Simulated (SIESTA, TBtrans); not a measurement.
# Green-function transport: 1 layer of CaO(001) between Li(100) leads, first of a series, part 3 of 4

How does the conductance change along a series of junctions, the first being 1 layer of CaO(001) between Li(100) leads? The current runs along the third cell vector; the first and last atoms are layers of the leads.

SIESTA 5.4.2 and TBtrans 5.4.2; PBE, numerical atomic orbitals (DZP), PseudoDojo norm-conserving files converted to PSML; Green functions with half-infinite leads (the session's first sound run).

So far, transmission at the Fermi level: step 4 (T(E) at 0 V, 15 atoms, case layers 1) 0.209; step 6 (16 atoms, case layers 2) 0.0259. Also open channels of the lead: step 4 1.23.

## 8. Transmission at zero bias, 19 atoms, case layers 3

This step: PBE, numerical atomic orbitals (DZP), PseudoDojo norm-conserving files converted to PSML; Hamiltonian of the periodic cell between leads' self-energies (TBtrans 5.4.2).

TBT.fdf reads:

```
TS.Voltage 0 eV
TBT.HS DEV.TSHS
%block TBT.k
  14 0 0 0.0
  0 14 0 0.0
  0 0 1 0.0
%endblock TBT.k
%block TBT.Contour.line
  from -1.02 eV to 1.02 eV
  delta 0.04 eV
  method mid-rule
%endblock TBT.Contour.line
TBT.T.Bulk true
TBT.DOS.Gf true
TBT.T.Eig 0
TBT.Elecs.Eta 0.0001 eV
%include DEV.fdf
```

Launch:

```bash
$ OMP_NUM_THREADS=1 mpirun -n 4 tbtrans TBT.fdf > s2.tbt0.out
```

Output:

```text
[set-up: chosen lines alone; mixer, timer, moment and ruler lines and repeats of a warning are left out throughout]
                           *  WELCOME TO TBtrans  *
reinit: Reading from file TBT.fdf
reinit: System Label: DEV
tbt: Number of transport k-points = 100
tbt: Electronic temperature (reference)             =  300.0000 K
tbt: No applied bias
tbt:           >> Electrodes <<
tbt: >> Left
tbt:   Chemical shift                               =    0.000000 eV
tbt:   Electronic temperature                       =  300.000000 K
[...]
Overlap          :  S(23,2357)|@R=2 = -0.655E-05
 Right principal cell is extending out with 64 elements:
    Atom 1 connects with atom 4
    Orbital 5 connects with orbital 23
    Hamiltonian value: |H(5,3551)|@R=-2 =  0.223E-02 eV
    Overlap          :  S(5,3551)|@R=-2 = -0.655E-05
Region (11): [A]-device
  [ 5 -- 15 ]
  [ 1 -- 4 ]
  [ 16 -- 19 ]
  [ 12 -- 15 ]
Region (3): [TRI] device region
tbt: [memory] sum of electrode and sparse: 2.504 MB
tbt: Estimated file size of DEV.TBT.nc: 2.867 MB
[...]
Currents (ensure entire Fermi function window):
Left -> Right, V [V] / I [A]:  0.00000     V /  0.00000     A
Left -> Right, V [V] / P [W]:  0.00000     V /  0.00000     W
```

The job ended after 5.3 s (4 MPI ranks of Arm Neoverse V2, shared host; peak memory 0.19 GiB).

One spin. Transmission against energy, zero at the Fermi level:

| energy (eV) | transmission |
| --- | --- |
| -1.000 | 0.00368 |
| -0.800 | 0.00385 |
| -0.600 | 0.00405 |
| -0.400 | 0.00433 |
| -0.200 | 0.00473 |
| 0.000 | 0.00535 |
| 0.200 | 0.00620 |
| 0.400 | 0.00732 |
| 0.600 | 0.00875 |
| 0.800 | 0.0113 |
| 1.000 | 0.0148 |

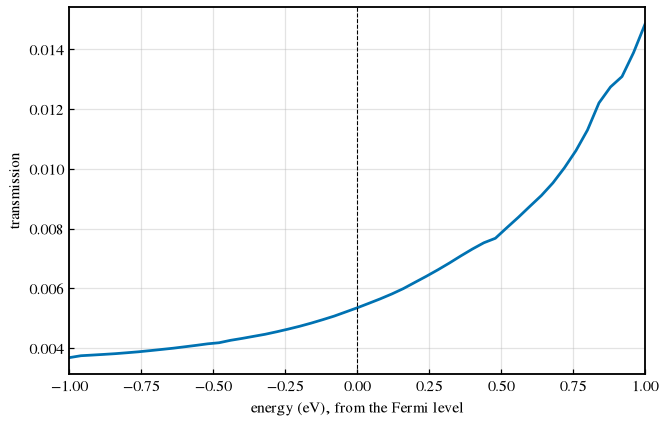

Transmission, plotted against energy.

The conductance is 0.00536 G0, 0.026 times that of the case layers 1. The thermopower is negative, since T(E) rises through the Fermi level. Per area that is a resistance of 0.285 Ω µm².

## 9. The junction at zero bias, 20 atoms, case layers 4

This step: PBE, numerical atomic orbitals (DZP), PseudoDojo norm-conserving files converted to PSML; periodic run of the junction (SIESTA 5.4.2).

System of this step: 4 layers of CaO(001) between Li(100) leads. The cell holds 20 atoms: 12 Li, 4 O and 4 Ca. Its edges and angles: a = 3.440 Å, b = 3.440 Å, c = 30.180 Å, α = 90.0°, β = 90.0°, γ = 90.0°. Regions: left electrode layer, 4 atoms (4 Li); scattering region, 12 atoms (4 Li, 4 O and 4 Ca); right electrode layer, 4 atoms (4 Li). The structure's axis is c.

Changed here: layers 4.

DEV.fdf reads:

```
SystemLabel DEV
NumberOfAtoms 20
NumberOfSpecies 3
%block ChemicalSpeciesLabel
  1 3 Li
  2 8 O
  3 20 Ca
%endblock ChemicalSpeciesLabel
LatticeConstant 1.0 Ang
%block LatticeVectors
  3.440000 0.000000 0.000000
  0.000000 3.440000 0.000000
  0.000000 0.000000 30.180000
%endblock LatticeVectors
AtomicCoordinatesFormat Ang
%block AtomicCoordinatesAndAtomicSpecies
  0.000000 0.000000 0.860000 1
  1.720000 1.720000 2.580000 1
  0.000000 0.000000 4.300000 1
  1.720000 1.720000 6.020000 1
  0.000000 0.000000 7.740000 1
  1.720000 1.720000 9.460000 1
  1.720000 1.720000 11.460000 2
  0.000000 0.000000 11.460000 3
  0.000000 0.000000 13.880000 2
  1.720000 1.720000 13.880000 3
  1.720000 1.720000 16.300000 2
  0.000000 0.000000 16.300000 3
  0.000000 0.000000 18.720000 2
  1.720000 1.720000 18.720000 3
  0.000000 0.000000 20.720000 1
  1.720000 1.720000 22.440000 1
  0.000000 0.000000 24.160000 1
  1.720000 1.720000 25.880000 1
  0.000000 0.000000 27.600000 1
  1.720000 1.720000 29.320000 1
%endblock AtomicCoordinatesAndAtomicSpecies
XC.Functional GGA
XC.Authors PBE
PAO.BasisSize DZP
PAO.EnergyShift 0.01 Ry
PAO.SplitNorm 0.15
Mesh.Cutoff 300 Ry
ElectronicTemperature 300 K
Spin non-polarized
MaxSCFIterations 200
SCF.MustConverge true
SCF.DM.Tolerance 0.0001
SCF.H.Tolerance 0.001 eV
SCF.Mixer.Method Pulay
SCF.Mixer.Weight 0.05
SCF.Mixer.History 10
WriteMullikenPop 1
PAO.Polarization.NonPerturbative true
%block kgrid.MonkhorstPack
  8 0 0 0.0
  0 8 0 0.0
  0 0 2 0.0
%endblock kgrid.MonkhorstPack
%block TS.Elecs
  Left
  Right
%endblock TS.Elecs
%block TS.Elec.Left
  HS ELEC.TSHS
  DM-init bulk
  chemical-potential Left
  semi-inf-direction -A3
  electrode-position 1
  bulk true
  Eta 0.0001 eV
  Out-of-core true
  tbt.Out-of-core false
%endblock TS.Elec.Left
%block TS.Elec.Right
  HS ELEC.TSHS
  DM-init bulk
  chemical-potential Right
  semi-inf-direction +A3
  electrode-position end -1
  bulk true
  Eta 0.0001 eV
  Out-of-core true
  tbt.Out-of-core false
%endblock TS.Elec.Right
%block TS.ChemPots
  Left
  Right
%endblock TS.ChemPots
%block TS.ChemPot.Left
  mu V/2
  contour.eq
    begin
      C-Left
      T-Left
    end
%endblock TS.ChemPot.Left
%block TS.Contour.C-Left
  part circle
  from -70.0 eV + V/2 to -10 kT + V/2
  points 40
  method g-legendre
%endblock TS.Contour.C-Left
%block TS.Contour.T-Left
  part tail
  from prev to inf
  points 10
  method g-fermi
%endblock TS.Contour.T-Left
%block TS.ChemPot.Right
  mu -V/2
  contour.eq
    begin
      C-Right
      T-Right
    end
%endblock TS.ChemPot.Right
%block TS.Contour.C-Right
  part circle
  from -70.0 eV - V/2 to -10 kT - V/2
  points 40
  method g-legendre
%endblock TS.Contour.C-Right
%block TS.Contour.T-Right
  part tail
  from prev to inf
  points 10
  method g-fermi
%endblock TS.Contour.T-Right
TS.Elecs.Neglect.Principal true
TS.Contours.Eq.Pole 2.5 eV
%block TS.Contours.nEq
  neq
%endblock TS.Contours.nEq
%block TS.Contour.nEq.neq
  part line
  from -|V|/2 - 5 kT to |V|/2 + 5 kT
  delta 0.02 eV
  method mid-rule
%endblock TS.Contour.nEq.neq
Diag.ParallelOverK true
SaveElectrostaticPotential true
DM.UseSaveDM true
SolutionMethod diagon
TS.HS.Save true
```

Launch:

```bash
$ OMP_NUM_THREADS=1 mpirun -n 4 siesta DEV.fdf > s3.scf0.out
```

Output:

```text
[...]
initatomlists: Number of atoms, orbitals, and projectors:     20   160   220
siesta: k-grid: Number of k-points = 77
Attempting to read DM from file... Failed...
InitMesh: MESH = 36 x 36 x 320 = 414720
[...]
iscf     Eharris(eV)        E_KS(eV)     FreeEng(eV)     dDmax    Ef(eV) dHmax(eV)
[...]
scf:   15    -8368.457120    -8368.456829    -8368.463992  0.001420 -5.593176  0.013451
   scf:   16    -8368.456840    -8368.456836    -8368.463995  0.000099 -5.593582  0.001898
   scf:   17    -8368.456839    -8368.456838    -8368.463997  0.000262 -5.593274  0.000451
   scf:   18    -8368.456838    -8368.456838    -8368.463997  0.000010 -5.593254  0.000226
[...]
SCF Convergence by DM+H criterion
max |DM_out - DM_in|         :     0.0000097816
max |H_out - H_in|      (eV) :     0.0002259022
SCF cycle converged after 18 iterations
siesta:         Total =   -8368.456838
siesta:         Fermi =      -5.593254
Job completed
```

Run time: 23 s. Hardware: 4 MPI ranks; peak memory 0.94 GiB.

The potential energy less E_F, planar mean oscillates, so the rows of the table below give means over windows of 2.5 Å about each position, cut where the curve ends. Its first 14 maxima inside the range that stand out by 2 % of the span (Å: eV): 1.7: 0.459, 3.4: 0.461, 5.2: 0.463, 6.9: 0.400, 8.6: 0.770, 10.2: -1.09, 12.6: -1.72, 15.1: -1.69, 17.5: -1.72, 20.0: -1.09, 21.6: 0.770, 23.4: 0.361, 25.0: 0.463, 26.8: 0.461. Its first 14 minima: 0.8: -1.67, 2.5: -1.65, 4.3: -1.72, 6.0: -1.69, 7.7: -1.56, 9.5: -2.19, 11.5: -21.4, 13.9: -21.5, 16.3: -21.5, 18.7: -21.4, 20.7: -2.19, 22.4: -1.56, 24.1: -1.69, 25.8: -1.72.

Electrostatic, planar mean. Table of potential energy less E_F, planar mean by z; means over each step:

| z (Å) | potential energy less E_F, planar mean (eV) |
| --- | --- |
| 0.0 | -0.713 |
| 2.5 | -0.295 |
| 5.0 | -0.723 |
| 7.5 | -0.278 |
| 10.0 | -3.24 |
| 12.5 | -9.19 |
| 15.0 | -9.27 |
| 17.5 | -9.27 |
| 20.0 | -4.69 |
| 22.5 | -0.186 |
| 25.0 | -0.765 |
| 27.5 | -0.299 |
| 30.0 | -0.736 |

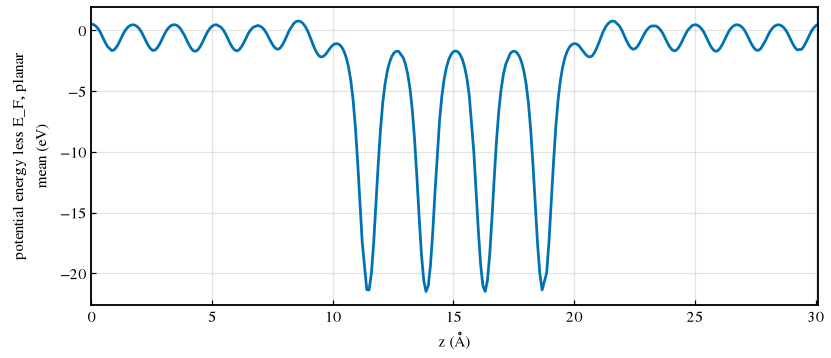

Potential energy less E_F, planar mean against z.

Counted from each run's Fermi level, the end layer's on-site energies lie 0.011 eV from those of the bulk electrode, a small step on average.

## 10. T(E) at 0 V, 20 atoms, case layers 4

This step: PBE, numerical atomic orbitals (DZP), PseudoDojo norm-conserving files converted to PSML; Hamiltonian of the periodic cell between leads' self-energies (TBtrans 5.4.2).

TBT.fdf is that of step 8.

Launch:

```bash
$ OMP_NUM_THREADS=1 mpirun -n 4 tbtrans TBT.fdf > s3.tbt0.out
```

Output:

```text
[set-up: chosen lines alone; mixer, timer, moment and ruler lines and repeats of a warning are left out throughout]
                           *  WELCOME TO TBtrans  *
reinit: Reading from file TBT.fdf
reinit: System Label: DEV
tbt: Number of transport k-points = 100
tbt: Electronic temperature (reference)             =  300.0000 K
tbt: No applied bias
tbt:           >> Electrodes <<
tbt: >> Left
tbt:   Chemical shift                               =    0.000000 eV
tbt:   Electronic temperature                       =  300.000000 K
[...]
Overlap          :  S(23,2357)|@R=2 = -0.655E-05
 Right principal cell is extending out with 64 elements:
    Atom 1 connects with atom 4
    Orbital 5 connects with orbital 23
    Hamiltonian value: |H(5,3551)|@R=-2 =  0.223E-02 eV
    Overlap          :  S(5,3551)|@R=-2 = -0.655E-05
Region (12): [A]-device
  [ 5 -- 16 ]
  [ 1 -- 4 ]
  [ 17 -- 20 ]
  [ 12 -- 16 ]
Region (3): [TRI] device region
tbt: [memory] sum of electrode and sparse: 2.725 MB
tbt: Estimated file size of DEV.TBT.nc: 3.179 MB
[...]
Currents (ensure entire Fermi function window):
Left -> Right, V [V] / I [A]:  0.00000     V /  0.00000     A
Left -> Right, V [V] / P [W]:  0.00000     V /  0.00000     W
```

Wall time 5.9 s (4 MPI ranks); peak memory 0.19 GiB.

One spin. The transmission by energy, zero at the Fermi level:

| energy (eV) | transmission |
| --- | --- |
| -1.000 | 6.9e-4 |
| -0.880 | 7.2e-4 |
| -0.760 | 7.4e-4 |
| -0.640 | 7.8e-4 |
| -0.520 | 8.3e-4 |
| -0.400 | 8.8e-4 |
| -0.280 | 9.6e-4 |
| -0.160 | 0.00106 |
| -0.040 | 0.00119 |
| 0.000 | 0.00124 |
| 0.040 | 0.00130 |
| 0.160 | 0.00150 |
| 0.280 | 0.00178 |
| 0.400 | 0.00217 |
| 0.520 | 0.00272 |
| 0.640 | 0.00352 |
| 0.760 | 0.00475 |
| 0.880 | 0.00666 |
| 1.000 | 0.00972 |

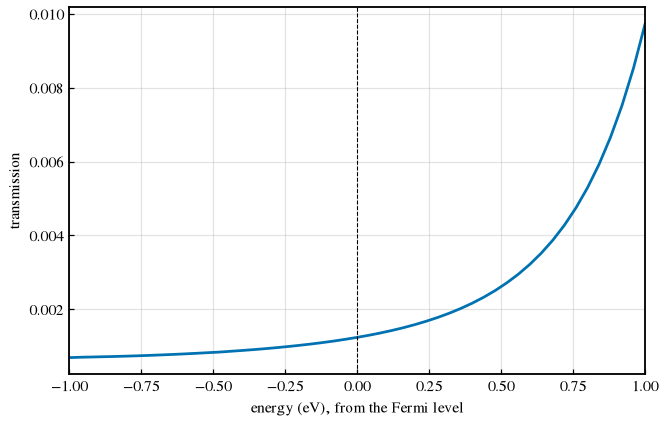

Transmission against energy.

The conductance is 0.00124 G0, 0.0060 times that of the case layers 1. The thermopower is negative, since T(E) rises through the Fermi level. Per area that is a resistance of 1.23 Ω µm².

## 11. The junction at zero bias, 23 atoms, case layers 5

This step: PBE, numerical atomic orbitals (DZP), PseudoDojo norm-conserving files converted to PSML; periodic run of the junction (SIESTA 5.4.2).

System of this step: 5 layers of CaO(001) between Li(100) leads. The cell holds 23 atoms: 13 Li, 5 O and 5 Ca. Cell: a = 3.440 Å, b = 3.440 Å, c = 34.320 Å, α = 90.0°, β = 90.0°, γ = 90.0°. Regions: left electrode layer, 4 atoms (4 Li); scattering region, 15 atoms (5 Li, 5 O and 5 Ca); right electrode layer, 4 atoms (4 Li). The structure's axis is c.

Changed here: layers 5.

Changes to DEV.fdf since step 9:

```diff
@@ -1,3 +1,3 @@
 SystemLabel DEV
-NumberOfAtoms 20
+NumberOfAtoms 23
 NumberOfSpecies 3
@@ -12,3 +12,3 @@
   0.000000 3.440000 0.000000
-  0.000000 0.000000 30.180000
+  0.000000 0.000000 34.320000
 %endblock LatticeVectors
@@ -30,8 +30,11 @@
   1.720000 1.720000 18.720000 3
-  0.000000 0.000000 20.720000 1
-  1.720000 1.720000 22.440000 1
-  0.000000 0.000000 24.160000 1
-  1.720000 1.720000 25.880000 1
-  0.000000 0.000000 27.600000 1
-  1.720000 1.720000 29.320000 1
+  1.720000 1.720000 21.140000 2
+  0.000000 0.000000 21.140000 3
+  1.720000 1.720000 23.140000 1
+  0.000000 0.000000 24.860000 1
+  1.720000 1.720000 26.580000 1
+  0.000000 0.000000 28.300000 1
+  1.720000 1.720000 30.020000 1
+  0.000000 0.000000 31.740000 1
+  1.720000 1.720000 33.460000 1
 %endblock AtomicCoordinatesAndAtomicSpecies
```

Launch:

```bash
$ OMP_NUM_THREADS=1 mpirun -n 4 siesta DEV.fdf > s4.scf0.out
```

Output:

```text
[...]
initatomlists: Number of atoms, orbitals, and projectors:     23   188   259
siesta: k-grid: Number of k-points = 77
Attempting to read DM from file... Failed...
InitMesh: MESH = 36 x 36 x 360 = 466560
[...]
iscf     Eharris(eV)        E_KS(eV)     FreeEng(eV)     dDmax    Ef(eV) dHmax(eV)
[...]
scf:   17   -10068.920491   -10068.920490   -10068.938848  0.000033 -5.572632  0.003262
   scf:   18   -10068.920491   -10068.920491   -10068.938850  0.000324 -5.572262  0.001809
   scf:   19   -10068.920489   -10068.920490   -10068.938850  0.000037 -5.572210  0.001890
   scf:   20   -10068.920486   -10068.920488   -10068.938851  0.000067 -5.572142  0.000690
[...]
SCF Convergence by DM+H criterion
max |DM_out - DM_in|         :     0.0000669676
max |H_out - H_in|      (eV) :     0.0006896128
SCF cycle converged after 20 iterations
siesta:         Total =  -10068.920488
siesta:         Fermi =      -5.572142
Job completed
```

Wall time 31 s (4 MPI ranks); peak memory 0.98 GiB.

The potential energy less E_F, planar mean oscillates, so the rows of the table below give means over windows of 1.72 Å about each position, cut where the curve ends. Its first 14 maxima inside the range that stand out by 2 % of the span (Å: eV): 1.7: 0.485, 3.4: 0.463, 5.1: 0.493, 6.9: 0.405, 8.6: 0.781, 10.2: -1.07, 12.7: -1.67, 15.1: -1.66, 17.5: -1.66, 19.9: -1.67, 22.4: -1.06, 24.0: 0.781, 25.7: 0.404, 27.5: 0.492. Its first 14 minima: 1.0: -1.59, 2.7: -1.58, 4.4: -1.63, 6.1: -1.62, 7.6: -1.47, 9.5: -2.17, 11.4: -21.5, 13.9: -21.4, 16.2: -20.8, 18.7: -21.4, 21.2: -21.4, 23.0: -2.10, 24.9: -1.55, 26.6: -1.67.

Electrostatic, planar mean. Potential energy less E_F, planar mean against z; means over each step:

| z (Å) | potential energy less E_F, planar mean (eV) |
| --- | --- |
| 0.86 | -0.497 |
| 2.58 | -0.495 |
| 4.30 | -0.525 |
| 6.02 | -0.520 |
| 7.74 | -0.377 |
| 9.46 | -1.02 |
| 11.18 | -11.1 |
| 12.90 | -5.94 |
| 14.62 | -8.14 |
| 16.34 | -11.6 |
| 18.06 | -8.91 |
| 19.78 | -5.40 |
| 21.50 | -10.8 |
| 23.22 | -0.934 |
| 24.94 | -0.395 |
| 26.66 | -0.516 |
| 28.38 | -0.527 |
| 30.10 | -0.494 |
| 31.82 | -0.496 |
| 33.54 | -0.571 |

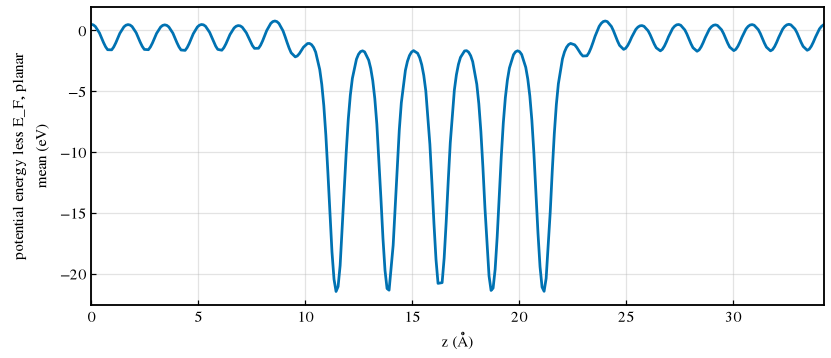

Potential energy less E_F, planar mean against z.

Counted from each run's Fermi level, the end layer's on-site energies lie 3.7e-4 eV from those of the bulk electrode, a small step on average.

## 12. T(E) at 0 V, 23 atoms, case layers 5

This step: PBE, numerical atomic orbitals (DZP), PseudoDojo norm-conserving files converted to PSML; Hamiltonian of the periodic cell between leads' self-energies (TBtrans 5.4.2).

TBT.fdf is that of step 10.

Launch:

```bash
$ OMP_NUM_THREADS=1 mpirun -n 4 tbtrans TBT.fdf > s4.tbt0.out
```

Output:

```text
[set-up: chosen lines alone; mixer, timer, moment and ruler lines and repeats of a warning are left out throughout]
                           *  WELCOME TO TBtrans  *
reinit: Reading from file TBT.fdf
reinit: System Label: DEV
tbt: Number of transport k-points = 100
tbt: Electronic temperature (reference)             =  300.0000 K
tbt: No applied bias
tbt:           >> Electrodes <<
tbt: >> Left
tbt:   Chemical shift                               =    0.000000 eV
tbt:   Electronic temperature                       =  300.000000 K
[...]
Overlap          :  S(23,2357)|@R=2 = -0.655E-05
 Right principal cell is extending out with 64 elements:
    Atom 1 connects with atom 4
    Orbital 5 connects with orbital 23
    Hamiltonian value: |H(5,3551)|@R=-2 =  0.223E-02 eV
    Overlap          :  S(5,3551)|@R=-2 = -0.655E-05
Region (15): [A]-device
  [ 5 -- 19 ]
  [ 1 -- 4 ]
  [ 20 -- 23 ]
  [ 16 -- 19 ]
Region (3): [TRI] device region
tbt: [memory] sum of electrode and sparse: 3.091 MB
tbt: Estimated file size of DEV.TBT.nc: 3.724 MB
[...]
Currents (ensure entire Fermi function window):
Left -> Right, V [V] / I [A]:  0.00000     V /  0.00000     A
Left -> Right, V [V] / P [W]:  0.00000     V /  0.00000     W
```

The job ended after 6.6 s (4 MPI ranks; peak memory 0.2 GiB).

One spin. Table of transmission by energy, zero at the Fermi level:

| energy (eV) | transmission |
| --- | --- |
| -1.000 | 1.4e-4 |
| -0.880 | 1.5e-4 |
| -0.760 | 1.6e-4 |
| -0.640 | 1.7e-4 |
| -0.520 | 1.8e-4 |
| -0.400 | 2.0e-4 |
| -0.280 | 2.3e-4 |
| -0.160 | 2.6e-4 |
| -0.040 | 3.1e-4 |
| 0.000 | 3.3e-4 |
| 0.040 | 3.5e-4 |
| 0.160 | 4.3e-4 |
| 0.280 | 5.5e-4 |
| 0.400 | 7.3e-4 |
| 0.520 | 0.00101 |
| 0.640 | 0.00149 |
| 0.760 | 0.00234 |
| 0.880 | 0.00398 |
| 1.000 | 0.00731 |

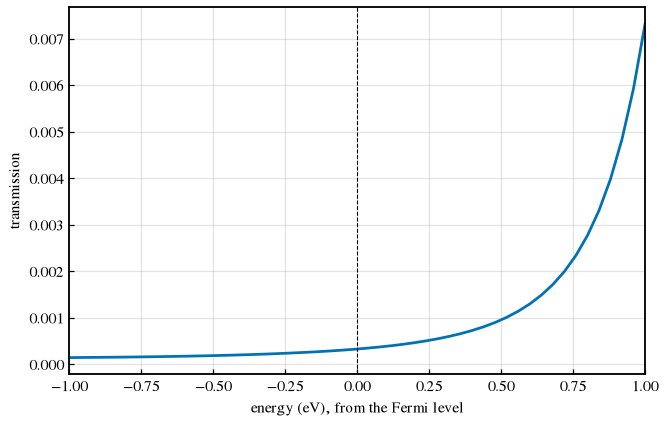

Transmission against energy.

The conductance is 3.3e-4 G0, 0.0016 times that of the case layers 1. The thermopower is negative, since T(E) rises through the Fermi level. Per area that is a resistance of 4.66 Ω µm².

[end of part 3 of 4]

[Logs are printed without paths, hosts, clocks, repeated set-up lines and the standing remarks that a program may print on its own settings, such as how far it seeks lower states.]

[Hosts, paths, dates, database ids (printed as entryN), source tags and the programs' standing remarks are cut or masked in the printed files.]

[The hand estimate by Mott's formula is printed only where it lies within 25 % of the full integral.]
